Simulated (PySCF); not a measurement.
## Spin–spin coupling calculation of C2H8F3NSi2

C2H8F3NSi2, computed with PBE0/pcSseg-1 indirect spin-spin coupling, non-relativistic, gas phase (PySCF 2.14.0).

The geometry comes from this level: GFN2-xTB. It belongs to a series of runs on one base structure; here: PBE0/pcSseg-1; grid level 1; guess sap. Figures and captions count atoms from 1; the log counts them from 0 in places.

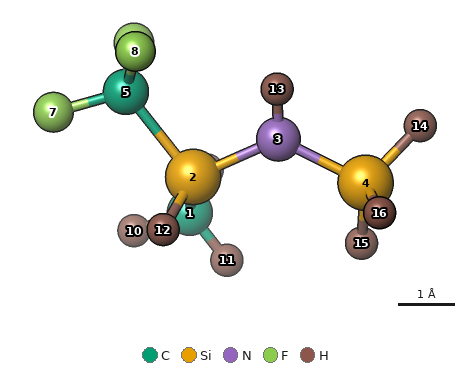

Fig. 1: The input geometry (ball-and-stick view, seen at a tilt; atoms are numbered from 1 in the order of the input).

The input
```
{"job": {"kind": "j", "xc": "PBE0", "basis": "pcSseg-1", "scf": {"guess": "sap"}, "grid": 1}, "charge": 0, "multiplicity": 1}
C     -0.227622    -1.917960     0.320447
Si    -0.394025    -0.120412     0.876671
N      0.639758     0.936340     0.000553
Si     2.384547     0.945541    -0.073371
C     -2.175273     0.474000     0.370341
F     -2.520875     0.146838    -0.892221
F     -3.136957    -0.043782     1.161515
F     -2.316830     1.817043     0.449024
H     -0.358429    -2.009788    -0.755464
H     -0.964305    -2.557475     0.798935
H      0.755728    -2.303971     0.567612
H     -0.360976     0.051763     2.333326
H      0.211668     1.780615    -0.349413
H      2.733461     1.437705    -1.404789
H      2.791278    -0.439054     0.145630
H      2.931254     1.811542     0.974760
```

The first line tells a small driver script what to run in PySCF; the rest is the geometry in Å.

Hardware: 1 CPU thread, shared host.

Command:
```bash
OMP_NUM_THREADS=1 python <driver script> task.json out
```

What the program printed
```
final grid: 63984 points
cycle   1  E = -1007.3102158332  dE =  4.087e+00  |g| = 4.152e+00  |ddm| = 3.031e+01
cycle   2  E = -981.1990222346  dE =  2.611e+01  |g| = 1.055e+01  |ddm| = 3.156e+01
cycle   3  E = -1011.6475032170  dE = -3.045e+01  |g| = 3.005e+00  |ddm| = 9.178e+00
cycle   4  E = -1013.2366997491  dE = -1.589e+00  |g| = 1.432e+00  |ddm| = 2.259e+00
cycle   5  E = -1013.5324617889  dE = -2.958e-01  |g| = 5.956e-01  |ddm| = 9.975e-01
cycle   6  E = -1013.5995927558  dE = -6.713e-02  |g| = 2.022e-01  |ddm| = 5.465e-01
cycle   7  E = -1013.6073984795  dE = -7.806e-03  |g| = 4.341e-02  |ddm| = 1.835e-01
cycle   8  E = -1013.6076162437  dE = -2.178e-04  |g| = 2.347e-02  |ddm| = 3.944e-02
cycle   9  E = -1013.6077123527  dE = -9.611e-05  |g| = 5.071e-03  |ddm| = 1.874e-02
cycle  10  E = -1013.6077174426  dE = -5.090e-06  |g| = 1.311e-03  |ddm| = 4.953e-03
cycle  11  E = -1013.6077178121  dE = -3.695e-07  |g| = 3.795e-04  |ddm| = 1.385e-03
cycle  12  E = -1013.6077178462  dE = -3.412e-08  |g| = 6.993e-05  |ddm| = 3.874e-04
cycle  13  E = -1013.6077178473  dE = -1.066e-09  |g| = 2.938e-05  |ddm| = 9.026e-05
cycle  14  E = -1013.6077178474  dE = -1.430e-10  |g| = 1.123e-05  |ddm| = 2.961e-05
converged SCF energy = -1013.6077178474

Indirect spin-spin couplings (Hz)
  i      j    bonds     total        FC       PSO       DSO        SD
  0 C    1 Si   1    -69.067   -70.191     2.460    -0.113    -1.224
  0 C    2 N    2     -3.070    -3.086     0.054    -0.000    -0.039
  0 C    3 Si   3     -0.176    -0.199     0.008     0.004     0.011
  0 C    4 C    2      2.777     2.799    -0.082     0.060         -
  0 C    5 F    3     -1.630    -1.478    -0.249     0.106    -0.009
  0 C    6 F    3     -0.795    -0.818     0.151     0.006    -0.134
  0 C    7 F    3      5.518     5.239     0.319    -0.291     0.250
  0 C    8 H    1    136.604   134.206     1.650     0.748         -
  0 C    9 H    1    133.399   130.923     1.754     0.722         -
  0 C   10 H    1    131.568   129.008     1.840     0.720         -
  0 C   11 H    2     11.882    12.147    -0.059    -0.206         -
  0 C   12 H    3      1.836     1.989     0.237    -0.389         -
  0 C   13 H    4      0.168     0.244     0.066    -0.142         -
  0 C   14 H    4      0.183     0.065    -0.114     0.232         -
  0 C   15 H    4     -0.159    -0.049     0.095    -0.205         -
  1 Si   2 N    1     20.197    22.478    -2.653     0.061     0.310
  1 Si   3 Si   2      0.704     0.757     0.080    -0.010    -0.124
  1 Si   4 C    1   -105.522  -103.854     0.477    -0.223    -1.922
  1 Si   5 F    2    -45.973   -43.117     0.023    -0.057    -2.823
  1 Si   6 F    2    -59.148   -58.548     0.810    -0.065    -1.345
  1 Si   7 F    2    -45.877   -44.075     0.399    -0.060    -2.141
  1 Si   8 H    2      7.713     7.491     0.324     0.001    -0.104
  1 Si   9 H    2      3.411     3.278     0.280     0.015    -0.161
  1 Si  10 H    2      6.866     6.855     0.223     0.010    -0.222
  1 Si  11 H    1   -224.915  -225.173     1.148    -0.470    -0.419
  1 Si  12 H    2      1.721     0.882     0.707     0.147    -0.014
  1 Si  13 H    3     -5.654    -5.706    -0.129     0.225    -0.044
  1 Si  14 H    3     -1.040    -1.092     0.124    -0.094     0.022
  1 Si  15 H    3      0.250     0.189    -0.029     0.091    -0.002
  2 N    3 Si   1     15.208    16.788    -2.085     0.045     0.461
  2 N    4 C    2     -1.966    -1.970     0.033    -0.038     0.008
  2 N    5 F    3      0.502     0.507    -0.070    -0.034     0.099
  2 N    6 F    3     -2.964    -2.811    -0.107     0.110    -0.156
  2 N    7 F    3      1.402     1.194     0.222    -0.076     0.062
  2 N    8 H    3      0.017     0.038     0.040    -0.040    -0.020
  2 N    9 H    3     -3.436    -3.538    -0.045     0.148    -0.002
  2 N   10 H    3      0.271     0.266     0.005    -0.005     0.006
  2 N   11 H    2     -4.007    -4.107     0.018     0.081     0.001
  2 N   12 H    1    -75.439   -71.224    -3.215    -0.524    -0.476
  2 N   13 H    2     -2.847    -2.904    -0.000     0.046     0.012
  2 N   14 H    2     -3.824    -3.873     0.007     0.030     0.012
  2 N   15 H    2     -2.318    -2.364    -0.026     0.073    -0.001
  3 Si   4 C    3     -5.050    -5.005    -0.024     0.020    -0.041
  3 Si   5 F    4     -0.391    -0.443    -0.077     0.103     0.026
  3 Si   6 F    4     -2.659    -2.279    -0.126     0.177    -0.431
  3 Si   7 F    4      1.078     1.055    -0.034     0.089    -0.032
  3 Si  10 H    4     -0.179    -0.209     0.071    -0.075     0.034
  3 Si  11 H    3      0.239     0.175    -0.032     0.082     0.015
  3 Si  12 H    2      3.476     2.815     0.519     0.230    -0.089
  3 Si  13 H    1   -213.131  -213.410     0.887    -0.216    -0.392
  3 Si  14 H    1   -201.504  -201.724     0.828    -0.248    -0.360
  3 Si  15 H    1   -206.834  -207.112     0.886    -0.216    -0.392
  4 C    5 F    1   -300.786  -277.782   -33.293     1.446     8.843
  4 C    6 F    1   -296.012  -273.794   -32.827     1.429     9.181
  4 C    7 F    1   -300.154  -279.792   -31.307     1.444     9.502
  4 C    8 H    3      0.332     0.299    -0.176     0.208         -
  4 C    9 H    3     -0.084    -0.123    -0.174     0.212         -
  4 C   10 H    3      7.088     7.165     0.133    -0.210         -
  4 C   11 H    2      8.185     8.171    -0.233     0.247         -
  4 C   12 H    3      2.622     2.489    -0.366     0.499         -
  4 C   13 H    4      0.499     0.548     0.038    -0.087         -
  4 C   14 H    4     -0.152    -0.079     0.040    -0.113         -
  5 F    6 F    2    182.142   121.566    -2.827    -0.105    63.508
  5 F    7 F    2    174.456   119.626    -7.977    -0.055    62.862
  5 F    8 H    4      0.263     0.227    -1.077     1.141    -0.028
  5 F    9 H    4      0.401     0.275     0.115     0.115    -0.104
  5 F   10 H    4     -1.123    -0.861     0.763    -0.909    -0.117
  5 F   11 H    3     13.489    13.823     1.096    -1.641     0.212
  5 F   12 H    4      0.692     0.211    -0.003     0.673    -0.189
  5 F   13 H    5      0.234     0.316     0.142    -0.205    -0.019
  5 F   14 H    5     -0.176     0.022     0.300    -0.472    -0.026
  5 F   15 H    5     -0.293    -0.012     0.503    -0.755    -0.030
  6 F    7 F    2    191.355   123.092     4.288    -0.103    64.078
  6 F    8 H    4      0.462     0.332     0.686    -0.396    -0.160
  6 F   10 H    4     -1.003    -0.801     0.835    -0.950    -0.086
  6 F   11 H    3     -2.117    -2.288     0.082     0.459    -0.371
  6 F   12 H    4     -0.420     0.023     0.533    -1.001     0.024
  6 F   13 H    5      0.484     0.726     0.553    -0.833     0.037
  6 F   14 H    5     -0.257    -0.092     0.489    -0.706     0.052
  7 F    8 H    4     -0.948    -0.734     0.759    -0.947    -0.026
  7 F    9 H    4     -1.256    -0.828     0.665    -1.110     0.017
  7 F   10 H    4      3.857     3.982     1.010    -1.296     0.161
  7 F   11 H    3     -2.450    -2.707     0.532    -0.050    -0.225
  7 F   13 H    5     -0.224    -0.095     0.214    -0.331    -0.013
  7 F   14 H    5      0.280     0.587     0.489    -0.764    -0.032
  8 H    9 H    2    -14.387   -14.623     2.431    -2.195         -
  8 H   10 H    2    -14.495   -14.761     2.490    -2.224         -
  8 H   11 H    3      5.834     6.773     1.266    -2.204         -
  8 H   12 H    4     -0.410    -0.228     0.584    -0.766         -
  8 H   14 H    5      0.274     0.019    -0.228     0.483         -
  8 H   15 H    5     -0.477     0.002     0.545    -1.024         -
  9 H   10 H    2    -14.892   -15.136     2.568    -2.324         -
  9 H   11 H    3     -0.908    -0.753     0.069    -0.223         -
  9 H   12 H    4      0.347     0.877     1.211    -1.741         -
  9 H   13 H    5     -0.401    -0.047     0.662    -1.015         -
  9 H   15 H    5     -0.492    -0.117     0.603    -0.978         -
 10 H   11 H    3     -0.458    -0.205     0.204    -0.457         -
 10 H   12 H    4     -0.710    -0.286     1.247    -1.671         -
 10 H   13 H    5     -0.324    -0.005     0.179    -0.498         -
 10 H   14 H    5      0.958     0.195    -1.320     2.083         -
 10 H   15 H    5     -0.279     0.045     0.145    -0.469         -
 11 H   12 H    3     -0.775    -0.182     0.874    -1.467         -
 11 H   13 H    4     -0.751    -0.059     0.673    -1.365         -
 11 H   15 H    4      0.340     0.286    -0.138     0.193         -
 12 H   13 H    3      1.554     1.515    -0.090     0.129         -
 12 H   14 H    3      7.214     8.176     1.827    -2.788         -
 12 H   15 H    3     -1.110    -0.789     0.516    -0.837         -
 13 H   14 H    2     -0.416     0.957     0.905    -2.278         -
 13 H   15 H    2      8.728    10.027     0.928    -2.227         -
 14 H   15 H    2      4.788     6.011     0.844    -2.067         -
```

Key numbers

```json
{"quantity": "outcome", "value": "converged"}
{"quantity": "total energy", "value": "−1013.607718 hartree"}
{"quantity": "HOMO", "value": "−7.74 eV"}
{"quantity": "LUMO", "value": "−0.04 eV"}
{"quantity": "dipole moment", "value": "2.73 D"}
{"quantity": "wall time", "value": "58 s"}
{"quantity": "peak memory", "value": "0.91 GiB"}
```

Remarks

Settings chosen away from the usual ones: PBE0/pcSseg-1; grid level 1; guess sap.

Hardware used: one thread of Arm Neoverse V2. The machine was shared with other jobs.
